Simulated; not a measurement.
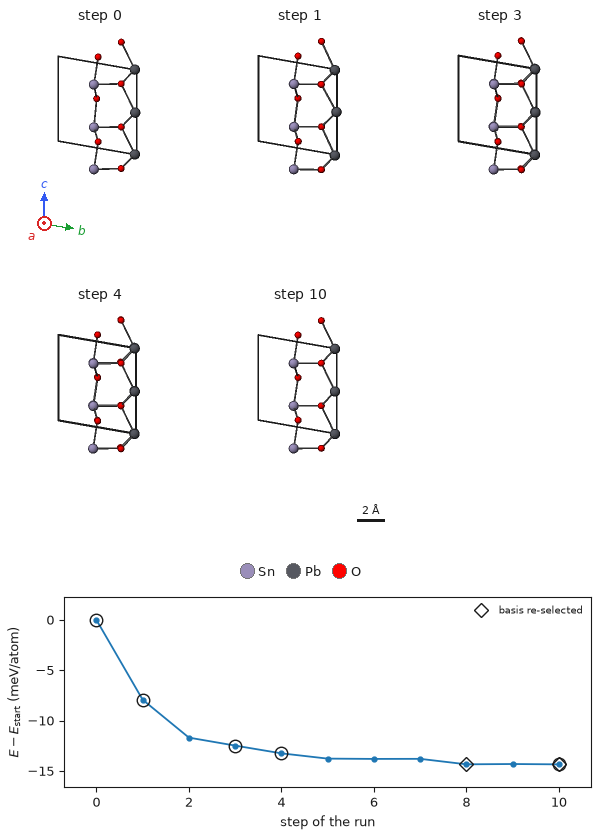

Frames of a relaxation of a crystal of SnPbO₂ (built on the InAgSe2-160 type type), marked on the history of the run. Style: ball-and-stick. Shown: the cell of the calculation, reduced to other axes, along the a axis. Lengths and directions refer to the drawn axes.

Case: shaken.

The calculation used DFT, PBEsol, plane waves, PAW.

Input file:
```yaml
crystal:
  lattice:
    - [1.8167208283, 1.054351939, 5.9789661202]
    - [-3.7645161284, 2.1922933958, 11.9837420875]
    - [0.003426705, -2.1641763584, 5.9878797104]
  atoms:
    - { symbol: Sn, position: [0.4854743287, 0.236481227, 0.4963609019] }
    - { symbol: Pb, position: [1.0012112305, 0.4946526101, 0.9928964177] }
    - { symbol: O, position: [0.1940119466, 0.0740938293, 0.1675094066] }
    - { symbol: O, position: [0.5937669876, 0.2971604152, 0.6175057101] }
    - { symbol: Sn, position: [0.4932206605, 0.7407431836, 0.4802029977] }
    - { symbol: Pb, position: [0.9723295333, 1.0014599149, 1.0035141011] }
    - { symbol: O, position: [0.1464771565, 0.5799971778, 0.1842348918] }
    - { symbol: O, position: [0.5947084984, 0.8059436453, 0.596784943] }
kpoints:
  mp_grid: { grid: [6, 4, 6] }
hamiltonian:
  xc: pbesol
scf:
  occupations: { method: fermi_dirac, width: 0.05 }
relax:
  f_tol: 0.01
  cell: {}
  max_steps: 120
output:
  write_density: true
  write_potential: true
  elf: true
  volumetric_format: npy
```

Launched with:
```bash
dft run input.yaml --threads 2 --pin off --max-ram 2211MiB --backend cpu --events-out ev --progress --plain --runs-dir out
```

**Describe the path.**

The atom that moves furthest relative to the cell is O7 (0.13 Å along [−1 2 0]). Largest moves by element: O 0.13 Å, Pb 0.05 Å, Sn 0.05 Å. Cell: a 3.694 → 3.716 Å (+0.6 %), b 6.337 → 6.346 Å (+0.1 %), c 6.488 → 6.511 Å (+0.4 %), γ 106.5° → 106.3°. Volume +1.1 %. Among the contacts that change: Sn5–O7 2.051 → 2.174 Å, Sn5–O7 (another image) 2.252 → 2.191 Å, O3–Sn5 2.131 → 2.190 Å, O4–Pb6 2.343 → 2.400 Å. Bond angles that change, for instance: Sn1–O7–Sn5 121.1° → 116.7°, O7–Sn5–O8 85.7° → 81.6°, O4–Sn1–O7 83.7° → 80.7°. The space group (tolerance 0.01 Å) goes from P1 (No. 1) to Cm (No. 8). After 8 accepted moves (10 points after the start) the energy has fallen by 14.3 meV per atom. The largest force component goes from 0.7 to 0.0029 eV/Å. The pressure goes from 2.24 to 0.00 GPa. The SCF was repeated twice at an unchanged geometry on a basis and grid sized afresh for the cell, which shifted the energy by 0.5 meV per atom at most. The run took 4.8 min on 2 threads of Arm Neoverse V2 (shared host), peak memory 0.64 GiB. From step 0 to 1: O8 moves most (0.09 Å), volume +1.8 %, energy −7.9 meV per atom. From step 1 to 3: Pb2 moves most (0.09 Å), volume −0.3 %, energy −4.6 meV per atom. From step 3 to 4: Sn5 moves most (0.03 Å), volume −1.3 %, energy −0.8 meV per atom. From step 4 to 10: O3 moves most (0.05 Å), volume +1.0 %, energy −1.1 meV per atom.

```tsv
step	E − E(0), meV/atom	largest force component, eV/Å	pressure, GPa	volume, Å³/atom	note
0	0.00	0.7009	2.24	17.930	
1	-7.92	0.3578	-0.58	18.251	
2	-11.68	0.2170	-0.23	18.212	
3	-12.48	0.1595	-0.26	18.201	
4	-13.25	0.0929	0.46	17.963	
5	-13.77	0.0246	0.01	18.114	
6	-13.80	0.0081	0.02	18.118	
7	-13.79	0.0064	-0.01	18.122	
8	-14.33	0.0064	0.04	18.122	same geometry, new basis
9	-14.31	0.0029	0.00	18.134	
10	-14.34	0.0029	0.00	18.134	same geometry, new basis
```
